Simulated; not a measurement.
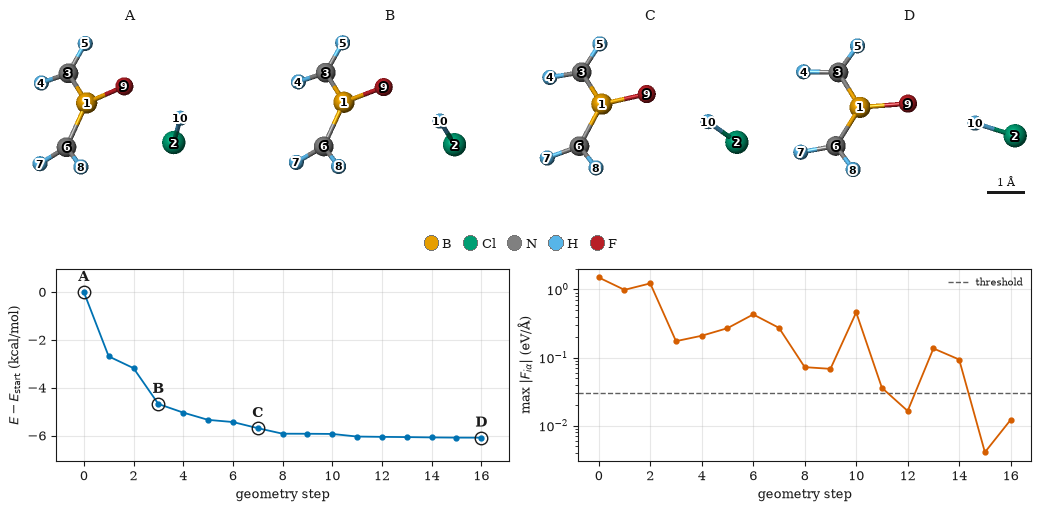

Frames of a relaxation of BN2H5ClF, marked on the history of the run. Style: ball-and-stick. Shown from a free direction.

The run was meant to prepare an end point of a later path (reaction) calculation, from a guessed geometry; whether the relaxed structure still is that end point isn't judged here.

Theory: RHF/6-31G* in the program.

Input
```yaml
crystal:
  periodic: [false, false, false]
  atoms:
    - { symbol: B, position_ang: [-0.024349, 0.577748, -0.566027] }
    - { symbol: Cl, position_ang: [-0.06194, 0.057876, 2.467304] }
    - { symbol: "N", position_ang: [1.229981, -0.005749, -0.825287] }
    - { symbol: H, position_ang: [1.342358, -0.927223, -1.179215] }
    - { symbol: H, position_ang: [2.078724, 0.415051, -0.52413] }
    - { symbol: "N", position_ang: [-1.264253, -0.009417, -0.883263] }
    - { symbol: H, position_ang: [-1.369779, -0.940428, -1.214345] }
    - { symbol: H, position_ang: [-2.124889, 0.440358, -0.671661] }
    - { symbol: F, position_ang: [-0.037469, 1.811251, -0.047519] }
    - { symbol: H, position_ang: [-0.128385, 1.288432, 2.004843] }
basis:
  gaussian: { orbitals: "6-31G*" }
hamiltonian:
  xc: hf
relax:
  f_tol: 0.03
  max_steps: 50
```

Launched with:
```bash
dft run input.yaml --threads 1 --pin off --max-ram 2048MiB --backend cpu --events-out ev --progress --plain --runs-dir out
```

Describe the path.

After 16 geometry steps the energy has fallen by 6.08 kcal/mol. Largest force component: 1.5 eV/Å at the start, 0.012 eV/Å at the end. The forces were under the threshold at step 12 (counted from 0), but the run went on from there. The largest move after the best rigid fit is that of Cl2, 1.75 Å. Largest moves by element: Cl 1.75 Å, F 0.82 Å, H 0.77 Å, N 0.30 Å, B 0.28 Å. Among the contacts that change: Cl2–H10 1.316 → 1.269 Å, B1–F9 1.338 → 1.352 Å. From step 0 to 3: Cl2 moves most (0.58 Å), energy −4.68 kcal/mol. From step 3 to 7: Cl2 moves most (0.62 Å), energy −1.01 kcal/mol. From step 7 to 16: Cl2 moves most (0.57 Å), energy −0.40 kcal/mol.

Limits of the set-up: Hartree-Fock leaves out electron correlation.

Cost: the run behind this (10 atoms in its input) took 23 s (wall time) on one thread of Intel Xeon 6975P-C (Granite Rapids), with a peak memory of 0.18 GiB. The host was shared, so the time is rough. The program was a development build.
